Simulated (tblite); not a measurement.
C2H6Al: polarizability calculation

System: C2H6Al, multiplicity 2.
Method: GFN2-xTB, U-SCC (tblite 0.8.0).

The geometry comes from this level: PBE0-D4/def2-TZVP.

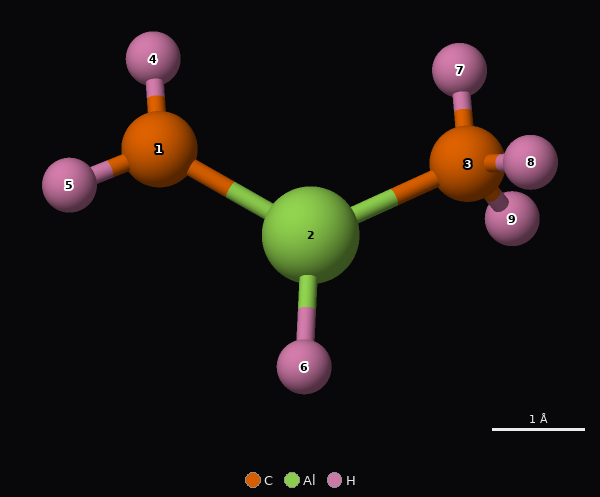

*The input geometry (ball-and-stick view, seen at a tilt; atoms are numbered from 1 in the order of the input). Sticks mark near contacts.*

Bond lengths as drawn: Al–C 1.93 to 1.95 Å, Al–H 1.59 Å and C–H 1.09 to 1.10 Å.

### The input (run.py)
```python
import json
import numpy as np
from tblite.interface import Calculator
from tblite.library import ffi
from tblite.interface import symbols_to_numbers

symbols = list(map(str, np.loadtxt("molecule.xyz", skiprows=2, usecols=0, dtype=str, ndmin=1)))
numbers = np.array(symbols_to_numbers(symbols))
positions = np.loadtxt("molecule.xyz", skiprows=2, usecols=(1, 2, 3), ndmin=2) / 0.529177210903

def dipole(field):
    xtb = Calculator("GFN2-xTB", numbers, positions, charge=0, uhf=1)
    xtb.set("verbosity", 0)
    xtb.set("accuracy", 0.01)
    xtb.add("spin-polarization", 1.0)
    xtb.add("electric-field", ffi.new("double[3]", list(field)))
    return xtb.singlepoint()

F = 0.001  # field step, atomic units
res = dipole([0.0, 0.0, 0.0])
alpha = np.array([(dipole(F * v).get('dipole') - dipole(-F * v).get('dipole')) / (2 * F) for v in np.eye(3)])
print(f"E = {res.get('energy'):.8f} Eh")
print("polarizability tensor (bohr^3)")
for row in alpha:
    print("".join(f"{v:12.4f}" for v in row))
w = np.linalg.eigvalsh((alpha + alpha.T) / 2)
print("principal values", np.round(w, 3), " isotropic %.3f" % w.mean())
out = {k: np.asarray(res.get(k)).tolist() for k in ("energy", "gradient", "charges", "dipole", "orbital-energies", "orbital-occupations")}
out.update(symbols=symbols, positions=(positions * 0.529177210903).tolist(), alpha=alpha.tolist())
json.dump(out, open("results.json", "w"))
```

### File molecule.xyz
```
9
start geometry
C     -1.001700     0.881800    -1.329500
Al     0.228900     0.665000     0.139600
C      0.616200    -1.098800     0.880100
H     -1.528100     0.061200    -1.816400
H     -1.257300     1.842300    -1.775500
H      0.918900     1.966700     0.740100
H      0.137400    -1.910400     0.327000
H      1.694000    -1.291300     0.896200
H      0.280100    -1.162700     1.921100
```

Machine: 1 thread of Intel Xeon @ 2.70GHz, 189 GiB of memory available, shared host.

Run as:
```bash
python run.py
```

### Log
```
E = -8.30266464 Eh
polarizability tensor (bohr^3)
     32.1575     -1.7390      8.8105
     -1.7391     41.0842     -4.7542
      8.8104     -4.7544     36.0712
principal values [24.913 37.335 47.065]  isotropic 36.438
```

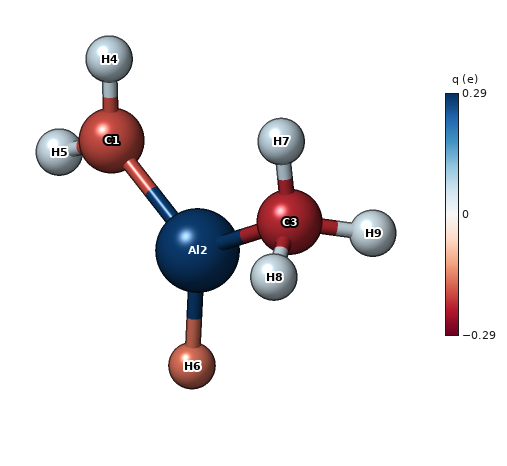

*Mulliken charges, as the colour of each atom (ball-and-stick view, seen at a tilt; atoms are numbered from 1 in the order of the input).*

By element: C −0.22 to −0.19, Al +0.27 and H −0.16 to +0.06 e.

### Results in brief

```csv
quantity,value
outcome,converged
total energy,−8.302665 hartree
basis functions,23
largest force,0.658 eV/Å
dipole moment,1.43 D
peak memory,0.068 GiB
```

The tblite run behind this (9 atoms in its input) took 0.23 s (wall time) on one thread of Intel Xeon at 2.7 GHz. The machine was shared, so the time is rough.
